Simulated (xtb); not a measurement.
# C₃H₈Si: geometry relaxation (part 1 of 5)

System: C₃H₈Si (Si(eta1-allyl)H3), SMILES [H][Si]([H])([H])CC=C.
Method: GFN2-xTB (xtb 6.7.1 later snapshot).

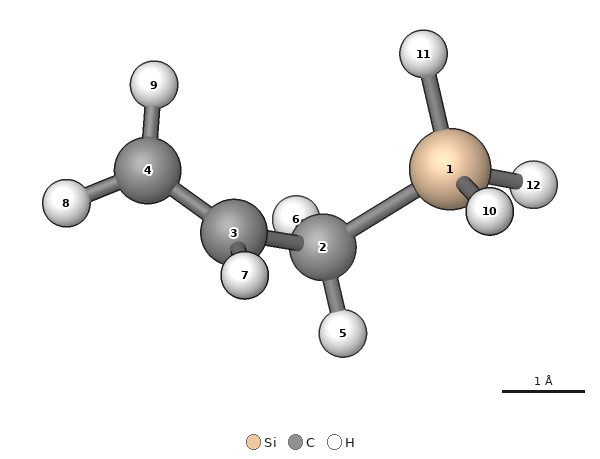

Fig. 1: The starting structure (ball-and-stick view, seen at a tilt; atoms are numbered from 1 in the order of the input).

Input (struc.xyz)
```
12
start
Si     3.20450     0.73973     0.08849
C      1.34727     0.68785    -0.35720
C      0.51232     0.47437     0.85380
C     -0.20834     1.41005     1.44608
H      1.17623    -0.12226    -1.06846
H      1.06347     1.62105    -0.84561
H      0.54290    -0.52577     1.26782
H     -1.27368     1.30512     1.57422
H      0.23100     2.31418     1.83167
H      3.60209    -0.54553     0.66705
H      3.43734     1.81256     1.05516
H      3.96962     0.98442    -1.13639
```

Run on 1 thread of Arm Neoverse V2, 24 GiB of memory available, shared host.

Launch command:
```bash
xtb struc.xyz --chrg 0 -o tight -P 1 | tee xtb.out
```

Log
```
* xtb version 6.7.1
   ID    Z sym.   atoms
    1   14 Si     1
    2    6 C      2-4
    3    1 H      5-12

           -------------------------------------------------
          |                Calculation Setup                |
           -------------------------------------------------

          program call               : xtb struc.xyz --chrg 0 -o tight -P 1
          coordinate file            : struc.xyz
          omp threads                :                     1

           -------------------------------------------------
          |                 G F N 2 - x T B                 |
           -------------------------------------------------

      * Hamiltonian:
        H0-scaling (s, p, d)           1.850000    2.230000    2.230000
        zeta-weighting                 0.500000
      * Dispersion:
        s8                             2.700000
        a1                             0.520000
        a2                             5.000000
        s9                             5.000000
      * Repulsion:
        kExp                           1.500000    1.000000
        rExp                           1.000000
      * Coulomb:
        alpha                          2.000000
        third order                    shell-resolved
        anisotropic                    true
        a3                             3.000000
        a5                             4.000000
        cn-shift                       1.200000
        cn-exp                         4.000000
        max-rad                        5.000000

          ...................................................
          :                      SETUP                      :
          :.................................................:
          :  # basis functions                  30          :
          :  # atomic orbitals                  29          :
          :  # shells                           17          :
          :  # electrons                        24          :
          :  max. iterations                   250          :
          :  Hamiltonian                  GFN2-xTB          :
          :  restarted?                      false          :
          :  GBSA solvation                  false          :
          :  PC potential                    false          :
          :  electronic temp.          300.0000000     K    :
          :  accuracy                    1.0000000          :
          :  -> integral cutoff          0.2500000E+02      :
          :  -> integral neglect         0.1000000E-07      :
          :  -> SCF convergence          0.1000000E-05 Eh   :
          :  -> wf. convergence          0.1000000E-03 e    :
          :  Broyden damping             0.4000000          :
          :  net charge                          0          :
          :  unpaired electrons                  0          :
          ...................................................

 iter      E             dE          RMSdq      gap      omega  full diag
   1    -12.2328399 -0.122328E+02  0.547E+00    2.45       0.0  T
   2    -12.2959876 -0.631477E-01  0.302E+00    2.34       1.0  T
   3    -12.2643928  0.315947E-01  0.311E+00    2.57       1.0  T
   4    -12.3219829 -0.575900E-01  0.144E+00    2.27       1.0  T
   5    -12.3223965 -0.413651E-03  0.641E-01    2.28       1.0  T
   6    -12.3226677 -0.271192E-03  0.433E-01    2.27       1.0  T
   7    -12.3228750 -0.207325E-03  0.103E-01    2.27       1.0  T
   8    -12.3228753 -0.226924E-06  0.311E-02    2.27       1.0  T
   9    -12.3228768 -0.152257E-05  0.699E-03    2.27       4.1  T
  10    -12.3228769 -0.941536E-07  0.230E-03    2.27      12.6  T
  11    -12.3228769 -0.136119E-07  0.437E-04    2.27      66.1  T
  12    -12.3228769 -0.456586E-09  0.170E-04    2.27     169.7  T

   *** convergence criteria satisfied after 12 iterations ***

         #    Occupation            Energy/Eh            Energy/eV
      -------------------------------------------------------------
         1        2.0000           -0.7209877             -19.6191
       ...           ...                  ...                  ...
         6        2.0000           -0.4773907             -12.9905
         7        2.0000           -0.4578184             -12.4579
         8        2.0000           -0.4466131             -12.1530
         9        2.0000           -0.4275963             -11.6355
        10        2.0000           -0.4263960             -11.6028
        11        2.0000           -0.4161445             -11.3239
        12        2.0000           -0.3297953              -8.9742 (HOMO)
        13                         -0.2463946              -6.7047 (LUMO)
        14                         -0.1751852              -4.7670
        15                         -0.1721454              -4.6843
        16                         -0.1687047              -4.5907
        17                         -0.0796762              -2.1681
       ...                                ...                  ...
        29                          0.6964445              18.9512
      -------------------------------------------------------------
                  HL-Gap            0.0834007 Eh            2.2694 eV
             Fermi-level           -0.2880950 Eh           -7.8395 eV

 SCC (total)                   0 d,  0 h,  0 min,  0.004 sec
 SCC setup                      ...        0 min,  0.000 sec (  1.466%)
 Dispersion                     ...        0 min,  0.000 sec (  1.112%)
 classical contributions        ...        0 min,  0.000 sec (  0.190%)
 integral evaluation            ...        0 min,  0.000 sec ( 12.563%)
 iterations                     ...        0 min,  0.002 sec ( 58.353%)
 molecular gradient             ...        0 min,  0.001 sec ( 24.801%)
 printout                       ...        0 min,  0.000 sec (  1.268%)

         :::::::::::::::::::::::::::::::::::::::::::::::::::::
         ::                     SUMMARY                     ::
         :::::::::::::::::::::::::::::::::::::::::::::::::::::
         :: total energy             -12.126083446854 Eh    ::
         :: gradient norm              0.083694683757 Eh/a0 ::
         :: HOMO-LUMO gap              2.269448339918 eV    ::
         ::.................................................::
         :: SCC energy               -12.322871195240 Eh    ::
         :: -> isotropic ES            0.013934666816 Eh    ::
         :: -> anisotropic ES          0.005158197131 Eh    ::
         :: -> anisotropic XC          0.009930936680 Eh    ::
         :: -> dispersion             -0.006657456842 Eh    ::
         :: repulsion energy           0.196787748386 Eh    ::
         :: add. restraining           0.000000000000 Eh    ::
         :: total charge              -0.000000000000 e     ::
         :::::::::::::::::::::::::::::::::::::::::::::::::::::

      -----------------------------------------------------------
     |                   =====================                   |
     |                        A N C O P T                        |
     |                   =====================                   |
     |               Approximate Normal Coordinate               |
     |                Rational Function Optimizer                |
      -----------------------------------------------------------

          ...................................................
          :                      SETUP                      :
          :.................................................:
          :   optimization level             tight          :
          :   max. optcycles                   200          :
          :   ANC micro-cycles                  20          :
          :   degrees of freedom                30          :
          :.................................................:
          :   RF solver                   davidson          :
          :   write xtbopt.log                true          :
          :   linear?                        false          :
          :   energy convergence         0.1000000E-05 Eh   :
          :   grad. convergence          0.8000000E-03 Eh/α :
          :   maximum RF displ.          1.0000000          :
          :   Hlow (freq-cutoff)         0.1000000E-01      :
          :   Hmax (freq-cutoff)         5.0000000          :
          :   S6 in model hess.         20.0000000          :
          ...................................................

generating ANC from exact Hessian ...
Using Lindh-Hessian (1995)
 Shifting diagonal of input Hessian by    8.3082792480449804E-003
 Lowest  eigenvalues of input Hessian
    0.000000    0.000000    0.000000    0.000000    0.000000    0.000000
    0.010000    0.011340    0.013210    0.020654    0.021399    0.023956
    0.026303    0.029206    0.034059    0.038675    0.051389    0.054007
 Highest eigenvalues
    0.845441    0.922180    1.090955    1.216407    1.402358    1.951528

........................................................................
.............................. CYCLE    1 ..............................
........................................................................

 iter      E             dE          RMSdq      gap      omega  full diag
   1    -12.3228769 -0.123229E+02  0.341E-05    2.27       0.0  T
   2    -12.3228769 -0.176215E-11  0.142E-05    2.27    2026.5  T
   3    -12.3228769 -0.149214E-12  0.143E-05    2.27    2014.2  T
     SCC iter.                  ...        0 min,  0.001 sec
     gradient                   ...        0 min,  0.001 sec
 * total energy  :   -12.1260834 Eh     change       -0.6073719E-10 Eh
   gradient norm :     0.0836950 Eh/α   predicted     0.0000000E+00 (-100.00%)
   displ. norm   :     0.7701773 α      lambda       -0.4932997E-01
   maximum displ.:     0.4211878 α      in ANC's #6, #8, #10, ...

........................................................................
.............................. CYCLE    2 ..............................
........................................................................

 iter      E             dE          RMSdq      gap      omega  full diag
   1    -12.3413469 -0.123413E+02  0.990E-01    3.52       0.0  T
   2    -12.3412661  0.807482E-04  0.590E-01    3.54       1.0  T
   3    -12.3392100  0.205615E-02  0.551E-01    3.53       1.0  T
   4    -12.3416668 -0.245683E-02  0.441E-02    3.54       1.0  T
   5    -12.3416683 -0.144225E-05  0.283E-02    3.54       1.0  T
   6    -12.3416691 -0.889146E-06  0.848E-03    3.54       3.4  T
   7    -12.3416692 -0.113450E-07  0.331E-03    3.54       8.7  T
   8    -12.3416692 -0.173180E-07  0.839E-04    3.54      34.4  T
   9    -12.3416692 -0.176375E-08  0.244E-04    3.54     118.3  T
     SCC iter.                  ...        0 min,  0.001 sec
     gradient                   ...        0 min,  0.001 sec
 * total energy  :   -12.1619855 Eh     change       -0.3590210E-01 Eh
   gradient norm :     0.0466391 Eh/α   predicted    -0.3929556E-01 (   9.45%)
   displ. norm   :     0.5938710 α      lambda       -0.2027115E-01
   maximum displ.:     0.3935462 α      in ANC's #6, #8, #4, ...

........................................................................
.............................. CYCLE    3 ..............................
........................................................................

 iter      E             dE          RMSdq      gap      omega  full diag
   1    -12.3545185 -0.123545E+02  0.711E-01    4.34       0.0  T
   2    -12.3545451 -0.265759E-04  0.430E-01    4.34       1.0  T
   3    -12.3540665  0.478613E-03  0.236E-01    4.34       1.0  T
   4    -12.3545973 -0.530778E-03  0.316E-02    4.35       1.0  T
   5    -12.3545995 -0.225743E-05  0.251E-02    4.34       1.2  T
   6    -12.3545997 -0.235898E-06  0.794E-03    4.34       3.6  T
   7    -12.3545998 -0.278568E-07  0.298E-03    4.34       9.7  T
   8    -12.3545998 -0.677745E-08  0.131E-03    4.34      22.0  T
   9    -12.3545998 -0.191592E-08  0.349E-04    4.34      82.7  T
  10    -12.3545998 -0.640732E-10  0.572E-05    4.34     504.2  T
     SCC iter.                  ...        0 min,  0.001 sec
     gradient                   ...        0 min,  0.001 sec
 * total energy  :   -12.1758334 Eh     change       -0.1384784E-01 Eh
   gradient norm :     0.0498353 Eh/α   predicted    -0.1371019E-01 (  -0.99%)
   displ. norm   :     0.4444569 α      lambda       -0.1127703E-01
   maximum displ.:     0.1994231 α      in ANC's #6, #8, #3, ...

........................................................................
.............................. CYCLE    4 ..............................
........................................................................

 iter      E             dE          RMSdq      gap      omega  full diag
   1    -12.3678817 -0.123679E+02  0.501E-01    4.69       0.0  T
   2    -12.3678928 -0.110725E-04  0.304E-01    4.69       1.0  T
   3    -12.3678937 -0.922979E-06  0.284E-02    4.69       1.0  T
   4    -12.3678955 -0.181324E-05  0.216E-02    4.69       1.3  T
   5    -12.3678961 -0.560133E-06  0.137E-02    4.69       2.1  T
   6    -12.3678967 -0.559709E-06  0.411E-03    4.69       7.0  T
   7    -12.3678967 -0.794657E-08  0.304E-03    4.69       9.5  T
   8    -12.3678967 -0.572875E-08  0.599E-04    4.69      48.2  T
   9    -12.3678967 -0.233200E-09  0.270E-04    4.69     106.8  T
     SCC iter.                  ...        0 min,  0.001 sec
     gradient                   ...        0 min,  0.001 sec
 * total energy  :   -12.1823356 Eh     change       -0.6502244E-02 Eh
   gradient norm :     0.0409004 Eh/α   predicted    -0.6752359E-02 (   3.85%)
   displ. norm   :     0.4701763 α      lambda       -0.1042720E-01
   maximum displ.:     0.2786179 α      in ANC's #6, #7, #8, ...

........................................................................
.............................. CYCLE    5 ..............................
........................................................................

 iter      E             dE          RMSdq      gap      omega  full diag
   1    -12.3823881 -0.123824E+02  0.629E-01    4.85       0.0  T
   2    -12.3824021 -0.139963E-04  0.389E-01    4.85       1.0  T
   3    -12.3823605  0.416305E-04  0.761E-02    4.85       1.0  T
   4    -12.3823975 -0.370809E-04  0.578E-02    4.85       1.0  T
   5    -12.3824109 -0.133588E-04  0.241E-02    4.85       1.2  T
   6    -12.3824112 -0.324289E-06  0.568E-03    4.85       5.1  T
   7    -12.3824112 -0.130881E-07  0.308E-03    4.85       9.4  T
   8    -12.3824112 -0.513082E-08  0.506E-04    4.85      57.0  T
   9    -12.3824112 -0.164009E-09  0.274E-04    4.85     105.3  T
     SCC iter.                  ...        0 min,  0.001 sec
     gradient                   ...        0 min,  0.001 sec
 * total energy  :   -12.1837511 Eh     change       -0.1415503E-02 Eh
   gradient norm :     0.0646620 Eh/α   predicted    -0.6366147E-02 ( 349.74%)
   displ. norm   :     0.2354429 α      lambda       -0.6823436E-02
   maximum displ.:     0.1304578 α      in ANC's #3, #7, #8, ...

........................................................................
.............................. CYCLE    6 ..............................
........................................................................

 iter      E             dE          RMSdq      gap      omega  full diag
   1    -12.3814071 -0.123814E+02  0.311E-01    4.80       0.0  T
   2    -12.3814163 -0.922348E-05  0.197E-01    4.81       1.0  T
   3    -12.3814069  0.943323E-05  0.446E-02    4.81       1.0  T
   4    -12.3814182 -0.113419E-04  0.234E-02    4.81       1.2  T
   5    -12.3814194 -0.121371E-05  0.115E-02    4.81       2.5  T
   6    -12.3814198 -0.328547E-06  0.327E-03    4.81       8.8  T
   7    -12.3814198 -0.472960E-08  0.157E-03    4.81      18.4  T
   8    -12.3814198 -0.291610E-08  0.279E-04    4.81     103.5  T
   9    -12.3814198 -0.362785E-10  0.795E-05    4.81     362.9  T
     SCC iter.                  ...        0 min,  0.001 sec
     gradient                   ...        0 min,  0.001 sec
 * total energy  :   -12.1864025 Eh     change       -0.2651369E-02 Eh
   gradient norm :     0.0310066 Eh/α   predicted    -0.3600840E-02 (  35.81%)
   displ. norm   :     0.2379314 α      lambda       -0.2956479E-02
   maximum displ.:     0.1226083 α      in ANC's #2, #1, #11, ...
```

Timing: the xtb run behind this (12 atoms in its input) took 0.099 s on one thread of Arm Neoverse V2. The machine was shared with other jobs, which can slow a run.
